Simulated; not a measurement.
## Molecular dynamics of CH₄O (part 1 of 4)

System: CH₄O (disordered cell, 36 atoms in the cell).
Method: DFT r2SCAN-D3(BJ), scalar-relativistic, plane waves, PAW, no spin polarisation.

It belongs to a series of runs on one base structure; here: dynamics from the last frame of the run before. Figures and captions count atoms from 1; the log counts them from 0 in places.

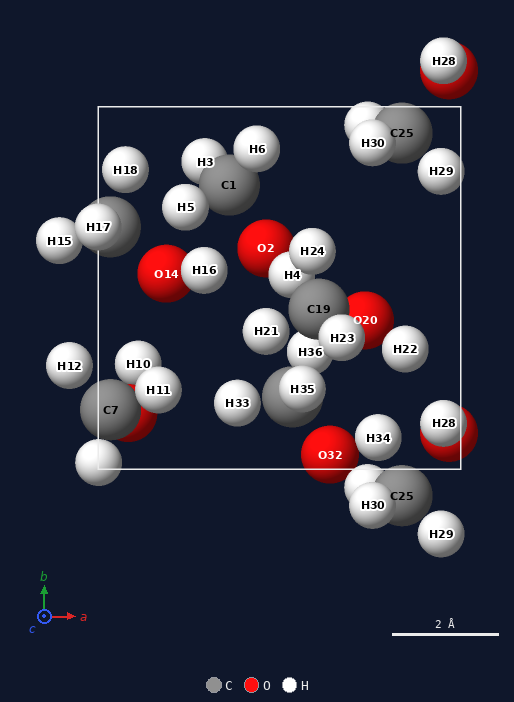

Figure 1. The starting structure (spheres-only view of the cell of the calculation, along the c axis; atoms are numbered from 1 in the order of the input).

### Input
```yaml
crystal:
  lattice:
    - [6.851285, 0.0, 0.0]
    - [0.0, 6.851285, 0.0]
    - [0.0, 0.0, 6.851285]
  atoms:
    - { symbol: C, position: [0.36183944, 0.78364288, 0.27742498] }
    - { symbol: O, position: [0.46366378, 0.6088043, 0.17575636] }
    - { symbol: H, position: [0.29408205, 0.84841725, 0.1498001] }
    - { symbol: H, position: [0.534026, 0.53648472, 0.27889216] }
    - { symbol: H, position: [0.24084909, 0.72251611, 0.37657376] }
    - { symbol: H, position: [0.43740813, 0.88349585, 0.36293893] }
    - { symbol: C, position: [0.03432906, 0.16408354, 0.13761108] }
    - { symbol: O, position: [0.08330677, 0.154797, -0.05907937] }
    - { symbol: H, position: [0.00137093, 0.01836618, 0.18829297] }
    - { symbol: H, position: [0.11038628, 0.29005003, -0.09239342] }
    - { symbol: H, position: [0.1661641, 0.21842129, 0.22125467] }
    - { symbol: H, position: [-0.07921145, 0.28593082, 0.15879453] }
    - { symbol: C, position: [0.0335857, 0.66837905, 0.95119481] }
    - { symbol: O, position: [0.18806184, 0.53927402, 0.90080515] }
    - { symbol: H, position: [-0.10684363, 0.63032865, 0.86909846] }
    - { symbol: H, position: [0.29243133, 0.54826928, 0.99625794] }
    - { symbol: H, position: [-6.949e-05, 0.66794275, 1.11011799] }
    - { symbol: H, position: [0.07522646, 0.82603891, 0.91875729] }
    - { symbol: C, position: [0.60890978, 0.44127022, 0.61119646] }
    - { symbol: O, position: [0.73587033, 0.4104521, 0.4575529] }
    - { symbol: H, position: [0.46312868, 0.38001053, 0.58200179] }
    - { symbol: H, position: [0.84703132, 0.33138826, 0.49929991] }
    - { symbol: H, position: [0.67169514, 0.36259713, 0.73097845] }
    - { symbol: H, position: [0.5907788, 0.60095055, 0.63781043] }
    - { symbol: C, position: [0.83806568, 0.92683203, 0.54729668] }
    - { symbol: O, position: [0.96766524, 1.09998731, 0.57375478] }
    - { symbol: H, position: [0.74328384, 0.94936562, 0.42189083] }
    - { symbol: H, position: [0.95259311, 1.12637325, 0.70956452] }
    - { symbol: H, position: [0.94583447, 0.82139437, 0.51693566] }
    - { symbol: H, position: [0.75663941, 0.90009202, 0.68479411] }
    - { symbol: C, position: [0.53618472, 0.19950158, 0.05331128] }
    - { symbol: O, position: [0.63934328, 0.04021842, -0.03729729] }
    - { symbol: H, position: [0.38406901, 0.18221501, 0.04305854] }
    - { symbol: H, position: [0.77241582, 0.08720447, -0.02901986] }
    - { symbol: H, position: [0.56313411, 0.22125281, 0.21748385] }
    - { symbol: H, position: [0.58491428, 0.32370209, -0.02574824] }
basis:
  ecutwfc: 500.0
kpoints:
  mp_grid: { grid: [1, 1, 1] }
hamiltonian:
  xc: r2scan
  dispersion: d3bj
scf:
  occupations: { method: fermi_dirac, width: 0.02 }
  lower_state_search: "off"
md:
  timestep: 0.5
  n_steps: 30
  ensemble: nvt_nose_hoover
  temperature: 1000.0
  initial_velocities: maxwell_boltzmann
  seed: 736733
  nose_hoover: { tau: 100.0, chain_length: 5 }
```

Command:
```bash
dft run input.yaml --threads 1 --pin off --max-ram 3072MiB --backend cpu --events-out ev --progress --plain --runs-dir out
```

### What the program printed
```
Warning: md: disabling space-group detection — thermal motion breaks the input geometry's symmetry, so no spatial operation reduces the k-mesh or symmetrises the density; time reversal is kept, so that k and −k are solved as one point where they differ and the mesh holds both, and exact exchange and, on two spinor components, a DFT+U term hold to it where the run has them: on two components no moment then forms, and a state that bears one, which a typed moment (crystal.atoms[].spin; refused beside efield: under a hybrid functional) reaches, can lie lower, under hf by electronvolts; crystal.symmetry.detect: false (a key that needs symmetry detection or time reversal refuses this as the deck is read) with time_reversal: false beside it drops time reversal too
Warning: the engine holds no damping parameters fitted to this dispersion correction and functional, so the run takes those fitted to r2scan beside the three-body term, which d3bj leaves out (hamiltonian.dispersion, under Limitations)
Engine: dft, x86_64-unknown-linux-gnu
Pseudopotentials: kind: paw
Pseudopotential: C, paw, valence charge 4, recommended cutoff 500 eV (meta_gga), C.paw
Pseudopotential: O, paw, valence charge 6, recommended cutoff 500 eV (meta_gga), O.paw
Pseudopotential: H, paw, valence charge 1, recommended cutoff 500 eV (meta_gga), H.paw
Functional definition: r2SCAN
  parameter k0 = 0.174
  parameter k1 = 0.065
  parameter a1 = 4.9479
  exchange = r2scan_x(k0 = k0, k1 = k1, a1 = a1)
  correlation = r2scan_c
Crystal: 36 atoms, lattice volume = 321.600 Å³
Basis set: ecut = 500 eV, 8217 PW (Γ), exchange–correlation on 200×200×200 points (64 copies of the dense FFT grid, shifted against one another)
Bands: 78, of which v1, the nominal top of the filled ones, is band 42 counted from 1 (41 counted from 0)
Symmetry: 1 space group operations
k-points: 1
Non-local potential: C, projectors of the file, l = 0: 2, l = 1: 2, l = 2: 1
Non-local potential: O, projectors of the file, l = 0: 2, l = 1: 2, l = 2: 1
Non-local potential: H, projectors of the file, l = 0: 2, l = 1: 1
PAW form: soft (Blöchl's): semilocal exchange-correlation on the pseudo side does not see the compensation charge
PAW frozen core: C, regenerated for the run's functional (the file was generated under x = pbe(κ = 0.804, μ = 0.2195149727645171), c = pbe(β = 0.06672455060314922))
PAW frozen core: O, regenerated for the run's functional (the file was generated under x = pbe(κ = 0.804, μ = 0.2195149727645171), c = pbe(β = 0.06672455060314922))
PAW one-centre angular grid: C, 302 points (default); XC on 239 of its mesh's 2573 points in the sphere
PAW one-centre angular grid: O, 302 points (default); XC on 160 Gauss nodes
PAW one-centre angular grid: H, 302 points (default); XC on 160 Gauss nodes
Initial density: superposition of atomic densities (neutral atoms: chi_scale 0, normalization atom), corrected by the library's trained network
Initial wavefunctions: pseudopotential atomic-orbital guess
Functional: x = r2scan, c = r2scan; τ floored in thin density (d = 2e-4 eV/Å³)
SCF iter   1: F=-5304.192760 eV  HF=-5304.917420 eV  |F-HF|=7.25e-1  |Δ(HF+E_count)|=         —  Δρ=7.19e-3  dr2=1.70e-1  dr2_τ=2.00e0  ethr=1.77e-3  ⟨swp⟩=6.0  Hψ=365  notcnv=0  defer=5
preconditioner: auto → Resta (q_TF=auto, 2.181 Å⁻¹)  ε∞=2.1  [insulator: Δε(μ)=5.782 eV  Ē_g=17.503 eV  σ=0.020 eV  W_gap=1.00  n_scr=56 (ndim 8)  ℏωp=18.8 eV  f_vac=0.198  D(μ)=0.00/eV (n_scr^D=0)  ε∞_Penn≈2.1]
SCF iter   2: F=-5304.276093 eV  HF=-5304.286653 eV  |F-HF|=1.06e-2  |Δ(HF+E_count)|=   6.31e-1  Δρ=3.64e-3  dr2=2.55e-2  dr2_τ=3.98e-3  ethr=2.02e-4  ⟨swp⟩=3.0  Hψ=147  notcnv=0  defer=28
SCF iter   3: F=-5304.279450 eV  HF=-5304.279812 eV  |F-HF|=3.62e-4  |Δ(HF+E_count)|=   6.84e-3  Δρ=1.13e-3  dr2=4.19e-3  dr2_τ=3.74e-4  ethr=3.04e-5  ⟨swp⟩=3.0  Hψ=93  notcnv=0
automatic band count: iteration 3 solves 50 bands in place of 78: the levels show a gap, and the empty bands left out lie too high to hold charge; the band table lists the bands solved (type scf.n_extra_bands for more)
SCF iter   4: F=-5304.280570 eV  HF=-5304.280356 eV  |F-HF|=2.14e-4  |Δ(HF+E_count)|=   5.44e-4  Δρ=3.72e-4  dr2=3.93e-4  dr2_τ=6.11e-5  ethr=4.99e-6  ⟨swp⟩=2.0  Hψ=98  notcnv=0
SCF iter   5: F=-5304.280654 eV  HF=-5304.280594 eV  |F-HF|=5.98e-5  |Δ(HF+E_count)|=   2.38e-4  Δρ=1.35e-4  dr2=5.97e-5  dr2_τ=4.77e-6  ethr=4.68e-7  ⟨swp⟩=2.0  Hψ=98  notcnv=0
SCF iter   6: F=-5304.280636 eV  HF=-5304.280646 eV  |F-HF|=9.22e-6  |Δ(HF+E_count)|=   5.18e-5  Δρ=9.79e-5  dr2=2.49e-5  dr2_τ=3.58e-6  ethr=7.11e-8  ⟨swp⟩=2.0  Hψ=96  notcnv=0
SCF iter   7: F=-5304.280658 eV  HF=-5304.280656 eV  |F-HF|=1.79e-6  |Δ(HF+E_count)|=   1.04e-5  Δρ=1.68e-5  dr2=8.06e-7  dr2_τ=5.47e-8  ethr=2.96e-8  ⟨swp⟩=2.0  Hψ=92  notcnv=0
SCF iter   8: F=-5304.280658 eV  HF=-5304.280658 eV  |F-HF|=3.13e-8  |Δ(HF+E_count)|=   1.97e-6  Δρ=9.71e-6  dr2=2.49e-7  dr2_τ=3.42e-8  ethr=9.60e-10  ⟨swp⟩=2.0  Hψ=89  notcnv=0
SCF iter   9: F=-5304.280658 eV  HF=-5304.280658 eV  |F-HF|=1.98e-8  |Δ(HF+E_count)|=   6.24e-8  Δρ=2.38e-6  dr2=1.80e-8  dr2_τ=2.10e-9  ethr=4.29e-11  ⟨swp⟩=4.0  Hψ=234  notcnv=0
SCF 1 converged in 9 iterations: F = -5304.280658 eV  dr2 = 1.80e-8
  greatest PAW one-centre occupation: 0.875 electrons in one spin orbital (limit 2), on the O atom at site 7 (counted from 0), in its partial waves of l = 0
md step     0: t =     0.00 fs  T =  1000.0 K  F+E_penalty+E_count = -5304.28065812 eV  E_kin = 4.524100 eV  conserved = -5299.75655816 eV  (9 SCF iters)
Initial density: handed on by an earlier stage of this run
Initial wavefunctions: those handed on with the density
iter 1 solved again at ethr=5.26e-5 eV; its pass at ethr=3.10e-3 eV (dr2=4.42e-2 eV) is discarded
SCF iter   1: F=-5304.200547 eV  HF=-5304.212542 eV  |F-HF|=1.20e-2  |Δ(HF+E_count)|=         —  Δρ=5.33e-3  dr2=4.65e-2  dr2_τ=2.08e-2  ethr=5.26e-5  ⟨swp⟩=4.0  Hψ=263  notcnv=0
automatic band count: iteration 1 solves 48 bands in place of 78: the levels show a gap, and the empty bands left out lie too high to hold charge; the band table lists the bands solved (type scf.n_extra_bands for more)
preconditioner: auto → Resta (q_TF=auto, 2.181 Å⁻¹)  ε∞=2.8  [insulator: Δε(μ)=5.765 eV  Ē_g=14.235 eV  σ=0.020 eV  W_gap=1.00  n_scr=56 (ndim 8)  ℏωp=19.0 eV  f_vac=0.204  D(μ)=0.00/eV (n_scr^D=0)  ε∞_Penn≈2.8]
SCF iter   2: F=-5304.212057 eV  HF=-5304.212104 eV  |F-HF|=4.73e-5  |Δ(HF+E_count)|=   4.37e-4  Δρ=2.48e-3  dr2=8.11e-3  dr2_τ=9.82e-4  ethr=5.26e-5  ⟨swp⟩=3.0  Hψ=102  notcnv=0
SCF iter   3: F=-5304.212818 eV  HF=-5304.213001 eV  |F-HF|=1.82e-4  |Δ(HF+E_count)|=   8.96e-4  Δρ=7.59e-4  dr2=9.91e-4  dr2_τ=2.06e-4  ethr=9.66e-6  ⟨swp⟩=2.0  Hψ=87  notcnv=0
SCF iter   4: F=-5304.213072 eV  HF=-5304.213069 eV  |F-HF|=2.15e-6  |Δ(HF+E_count)|=   6.88e-5  Δρ=1.42e-4  dr2=7.35e-5  dr2_τ=9.04e-6  ethr=1.18e-6  ⟨swp⟩=2.0  Hψ=94  notcnv=0
SCF iter   5: F=-5304.213070 eV  HF=-5304.213065 eV  |F-HF|=5.35e-6  |Δ(HF+E_count)|=   4.93e-6  Δρ=5.11e-5  dr2=1.24e-5  dr2_τ=7.32e-7  ethr=8.75e-8  ⟨swp⟩=2.0  Hψ=79  notcnv=0
SCF iter   6: F=-5304.213082 eV  HF=-5304.213082 eV  |F-HF|=1.63e-7  |Δ(HF+E_count)|=   1.77e-5  Δρ=2.48e-5  dr2=1.69e-6  dr2_τ=2.15e-7  ethr=1.47e-8  ⟨swp⟩=2.0  Hψ=88  notcnv=0
SCF iter   7: F=-5304.213083 eV  HF=-5304.213083 eV  |F-HF|=6.06e-8  |Δ(HF+E_count)|=   3.84e-7  Δρ=1.05e-5  dr2=3.10e-7  dr2_τ=3.68e-8  ethr=2.02e-9  ⟨swp⟩=2.0  Hψ=90  notcnv=0
SCF iter   8: F=-5304.213083 eV  HF=-5304.213083 eV  |F-HF|=2.88e-8  |Δ(HF+E_count)|=   1.50e-7  Δρ=2.61e-6  dr2=2.57e-8  dr2_τ=2.20e-9  ethr=4.29e-11  ⟨swp⟩=4.0  Hψ=221  notcnv=0
SCF 2 converged in 8 iterations: F = -5304.213083 eV  dr2 = 2.57e-8
md step     1: t =     0.50 fs  T =   985.3 K  F+E_penalty+E_count = -5304.21308279 eV  E_kin = 4.457539 eV  conserved = -5299.75554469 eV  (8 SCF iters)
[... from here on the SCF iterations and repeated set-up lines of each step are left out, up to the last step ...]
md step     2: t =     1.00 fs  T =   942.4 K  F+E_penalty+E_count = -5304.01543458 eV  E_kin = 4.263390 eV  conserved = -5299.75204903 eV  (8 SCF iters)
md step     3: t =     1.50 fs  T =   883.4 K  F+E_penalty+E_count = -5303.74380468 eV  E_kin = 3.996662 eV  conserved = -5299.74716382 eV  (8 SCF iters)
md step     4: t =     2.00 fs  T =   824.8 K  F+E_penalty+E_count = -5303.47466010 eV  E_kin = 3.731465 eV  conserved = -5299.74325336 eV  (8 SCF iters)
md step     5: t =     2.50 fs  T =   779.6 K  F+E_penalty+E_count = -5303.26900592 eV  E_kin = 3.526937 eV  conserved = -5299.74219419 eV  (5 SCF iters)
md step     6: t =     3.00 fs  T =   752.0 K  F+E_penalty+E_count = -5303.14534510 eV  E_kin = 3.402338 eV  conserved = -5299.74323447 eV  (5 SCF iters)
md step     7: t =     3.50 fs  T =   739.4 K  F+E_penalty+E_count = -5303.08899822 eV  E_kin = 3.344913 eV  conserved = -5299.74445283 eV  (4 SCF iters)
md step     8: t =     4.00 fs  T =   737.0 K  F+E_penalty+E_count = -5303.07882856 eV  E_kin = 3.334042 eV  conserved = -5299.74533683 eV  (4 SCF iters)
md step     9: t =     4.50 fs  T =   740.7 K  F+E_penalty+E_count = -5303.09681519 eV  E_kin = 3.351076 eV  conserved = -5299.74651618 eV  (4 SCF iters)
md step    10: t =     5.00 fs  T =   745.9 K  F+E_penalty+E_count = -5303.12151149 eV  E_kin = 3.374357 eV  conserved = -5299.74820372 eV  (8 SCF iters)
md step    11: t =     5.50 fs  T =   746.6 K  F+E_penalty+E_count = -5303.12611481 eV  E_kin = 3.377800 eV  conserved = -5299.74968003 eV  (5 SCF iters)
md step    12: t =     6.00 fs  T =   738.5 K  F+E_penalty+E_count = -5303.08927441 eV  E_kin = 3.341164 eV  conserved = -5299.74983252 eV  (4 SCF iters)
md step    13: t =     6.50 fs  T =   721.8 K  F+E_penalty+E_count = -5303.01126605 eV  E_kin = 3.265416 eV  conserved = -5299.74796659 eV  (4 SCF iters)
md step    14: t =     7.00 fs  T =   703.2 K  F+E_penalty+E_count = -5302.92331125 eV  E_kin = 3.181339 eV  conserved = -5299.74451846 eV  (4 SCF iters)
md step    15: t =     7.50 fs  T =   694.3 K  F+E_penalty+E_count = -5302.87954176 eV  E_kin = 3.141272 eV  conserved = -5299.74128420 eV  (4 SCF iters)
md step    16: t =     8.00 fs  T =   705.7 K  F+E_penalty+E_count = -5302.92946688 eV  E_kin = 3.192564 eV  conserved = -5299.74043534 eV  (4 SCF iters)
md step    17: t =     8.50 fs  T =   739.9 K  F+E_penalty+E_count = -5303.08615812 eV  E_kin = 3.347576 eV  conserved = -5299.74269718 eV  (4 SCF iters)
md step    18: t =     9.00 fs  T =   789.9 K  F+E_penalty+E_count = -5303.31568675 eV  E_kin = 3.573709 eV  conserved = -5299.74675427 eV  (4 SCF iters)
md step    19: t =     9.50 fs  T =   842.3 K  F+E_penalty+E_count = -5303.55589248 eV  E_kin = 3.810798 eV  conserved = -5299.75061632 eV  (4 SCF iters)
md step    20: t =    10.00 fs  T =   884.0 K  F+E_penalty+E_count = -5303.74593742 eV  E_kin = 3.999256 eV  conserved = -5299.75302194 eV  (8 SCF iters)
md step    21: t =    10.50 fs  T =   906.3 K  F+E_penalty+E_count = -5303.84641474 eV  E_kin = 4.099983 eV  conserved = -5299.75364624 eV  (5 SCF iters)
md step    22: t =    11.00 fs  T =   906.5 K  F+E_penalty+E_count = -5303.84556936 eV  E_kin = 4.100972 eV  conserved = -5299.75271640 eV  (5 SCF iters)
md step    23: t =    11.50 fs  T =   887.4 K  F+E_penalty+E_count = -5303.75650783 eV  E_kin = 4.014900 eV  conserved = -5299.75064245 eV  (4 SCF iters)
md step    24: t =    12.00 fs  T =   856.0 K  F+E_penalty+E_count = -5303.61059984 eV  E_kin = 3.872536 eV  conserved = -5299.74801135 eV  (5 SCF iters)
md step    25: t =    12.50 fs  T =   820.6 K  F+E_penalty+E_count = -5303.44758888 eV  E_kin = 3.712630 eV  conserved = -5299.74581156 eV  (4 SCF iters)
md step    26: t =    13.00 fs  T =   788.5 K  F+E_penalty+E_count = -5303.30057292 eV  E_kin = 3.567420 eV  conserved = -5299.74490850 eV  (4 SCF iters)
md step    27: t =    13.50 fs  T =   762.9 K  F+E_penalty+E_count = -5303.18376208 eV  E_kin = 3.451403 eV  conserved = -5299.74502105 eV  (4 SCF iters)
md step    28: t =    14.00 fs  T =   743.7 K  F+E_penalty+E_count = -5303.09615203 eV  E_kin = 3.364629 eV  conserved = -5299.74510702 eV  (4 SCF iters)
md step    29: t =    14.50 fs  T =   730.6 K  F+E_penalty+E_count = -5303.03564066 eV  E_kin = 3.305326 eV  conserved = -5299.74484435 eV  (5 SCF iters)
automatic band count: iteration 1 solves 48 bands in place of 78: the levels show a gap, and the empty bands left out lie too high to hold charge; the band table lists the bands solved (type scf.n_extra_bands for more)
preconditioner: auto → Resta (q_TF=auto, 2.181 Å⁻¹)  ε∞=2.8  [insulator: Δε(μ)=5.568 eV  Ē_g=14.090 eV  σ=0.020 eV  W_gap=1.00  n_scr=56 (ndim 8)  ℏωp=19.0 eV  f_vac=0.212  D(μ)=0.00/eV (n_scr^D=0)  ε∞_Penn≈2.8]
  greatest PAW one-centre occupation: 0.872 electrons in one spin orbital (limit 2), on the O atom at site 1 (counted from 0), in its partial waves of l = 0
md step    30: t =    15.00 fs  T =   723.8 K  F+E_penalty+E_count = -5303.00394538 eV  E_kin = 3.274508 eV  conserved = -5299.74494474 eV  (8 SCF iters)
```

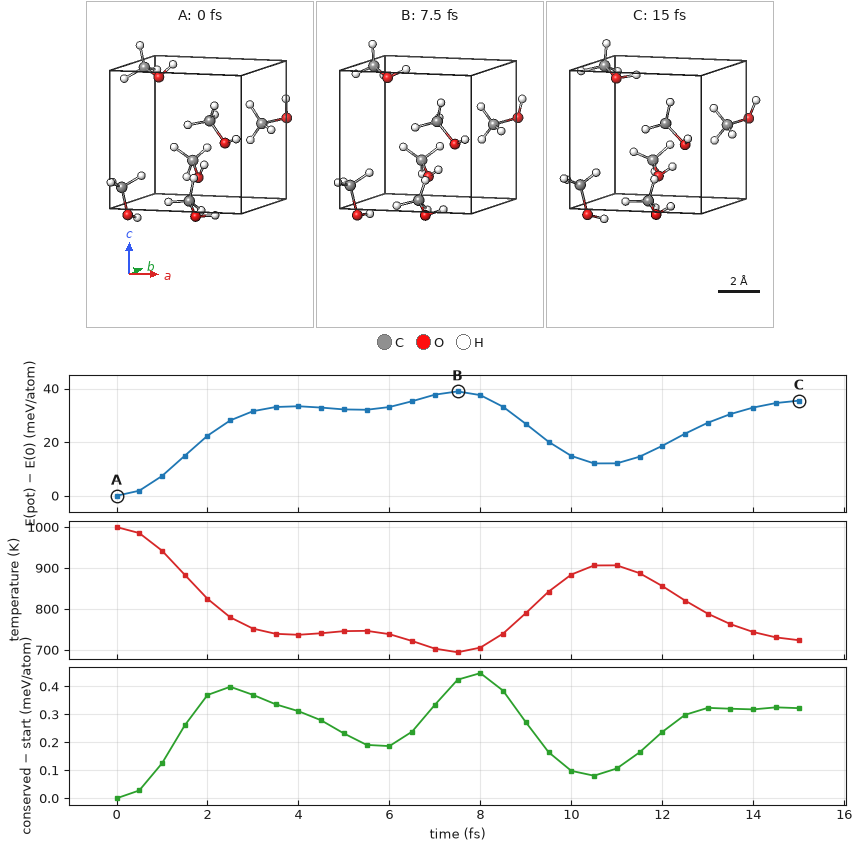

Figure 2. Frames of the molecular dynamics (ball-and-stick, simulation cell, seen slightly off an axis) above the curves, on which the letters mark them. The trajectory kept here has 31 frames over 15 fs. The temperature starts at 1000 K, ranges from 694 to 1000 K and averages 799 K over the second half. The potential energy ends 35.5 meV/atom above its first value. The conserved quantity stays within 0.45 meV/atom. With the common drift removed, the root-mean-square displacement is 0.36 Å, and H34 has moved furthest (0.67 Å).

```
preconditioner: auto → Resta (q_TF=auto, 2.181 Å⁻¹)  ε∞=2.2  [insulator: Δε(μ)=5.579 eV  Ē_g=17.621 eV  σ=0.020 eV  W_gap=1.00  n_scr=56 (ndim 8)  ℏωp=19.0 eV  f_vac=0.212  D(μ)=0.00/eV (n_scr^D=0)  ε∞_Penn≈2.2]
Free energy (F): -5303.003945 eV
Harris-Foulkes:  -5303.003945 eV  (|F-HF|=7.91e-9)
Internal energy: -5303.003945 eV  (E = F + TS)
E sigma→0 (E₀):  -5303.003945 eV
Fermi energy:    1.057904 eV
[...]
--- Per-component energies (eV) ---
  E_band       = -742.237498
  E_kinetic    = 1928.592414
  E_local      = -5748.661156  (includes V_loc(G=0)·N_el)
  E_nonlocal   = 484.861343
  E_hartree    = 2060.280605
  E_xc         = -934.686868
  E_vxc        = -1329.985443  (∫ρ·V_xc dr)
  E_paw        = -1579.622969  (= ΣΔE_a)
  E_vpaw       = -281.203757  (= ΣTr[D̂ρ^β])
  E_aug_tail   = -0.005150  (compensation charges beyond the density's cutoff)
  E_vtau       = 83.602923  (kinetic-family band-sum trace: ∫τ·v_τ [+ j·A + Jᵃ·Aᵃ] dr)
  E_ewald      = -1512.669002
  E_disp       = -0.752874  (pairwise vdW)
  E_core_change = -0.340288  (= ΣΔE_core)
  E_smearing   = -0.000000  (= −TS)
  E_closure    = 0.000000  (closes the sum)
  Σ components = -5303.003945   (vs F -5303.003945, Δ=0.00e0)
```

The r2SCAN-D3(BJ) dynamics run behind this (36 atoms in its input) took 9.6 min of wall time on one thread of Intel Xeon Platinum 8488C (Sapphire Rapids), with a peak memory of 0.93 GiB. The host was shared, and the program was a development build.
